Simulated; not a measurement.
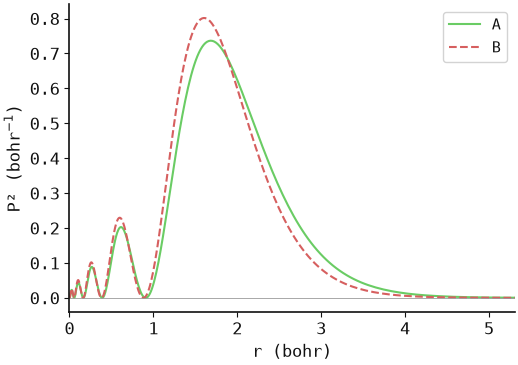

Two nuclei with the same 86 electrons, [Rn], were computed: Ac³⁺; Ra²⁺. Level of theory: Dirac Kohn-Sham, PBEsol, spin-unpolarised, spherical densities, point nucleus. Computed with the in-house radial solver.

The plot shows P² of the 6p1/2 orbital in both runs (large components where relativistic).

Assign A and B.

A is Ra²⁺ (⟨r⟩ = 1.90 bohr, eigenvalue −32.9 eV); B is Ac³⁺ (⟨r⟩ = 1.78 bohr, eigenvalue −46.4 eV). The larger nuclear charge pulls the orbital in.

Cost: two timed runs behind this took 0.28 s of wall time each, on one thread (processor not recorded).
